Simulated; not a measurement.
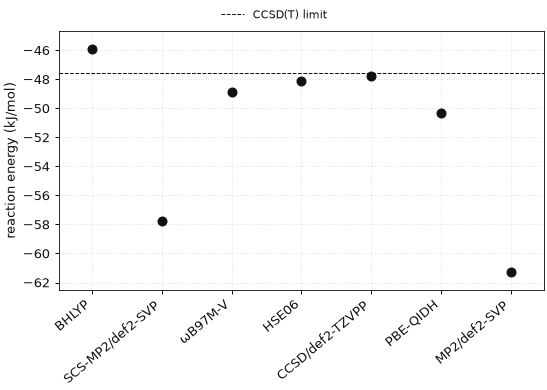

Electronic reaction energy of C₃H₅F₃ (FCC(F)CF) → C₃H₅F₃ (CC(F)C(F)F) (SMILES in brackets) at several levels (functionals in def2-TZVPP unless a basis is named), isolated molecules at PBE0-D4 triple-zeta geometries, minima by their frequencies, no zero-point or thermal terms. The line is frozen-core CCSD(T) at the basis limit (MP2 extrapolated from triple and quadruple zeta, plus CCSD(T) less MP2 in a smaller set). PBE-QIDH holds a correlation term that converges slowly with the basis, so part of the distance to the limit is basis error. No dispersion term is added to BHLYP, HSE06 and PBE-QIDH. The distance of SCS-MP2/def2-SVP, CCSD/def2-TZVPP and MP2/def2-SVP to the limit includes basis error.

Which level comes closest to the line (CCSD(T) limit), and which misses most?

Closest CCSD/def2-TZVPP (−47.8 kJ/mol), against −47.6 kJ/mol; farthest MP2/def2-SVP (−61.3 kJ/mol).

Give the values.

| level | kJ/mol | less CCSD(T) limit |
| --- | --- | --- |
| BHLYP | −45.9 | 1.7 |
| SCS-MP2/def2-SVP | −57.8 | −10.2 |
| ωB97M-V | −48.9 | −1.3 |
| HSE06 | −48.1 | −0.6 |
| CCSD/def2-TZVPP | −47.8 | −0.2 |
| PBE-QIDH | −50.3 | −2.7 |
| MP2/def2-SVP | −61.3 | −13.7 |
| CCSD(T) limit | −47.6 | 0.0 |

Caveats: one conformer of each flexible molecule.
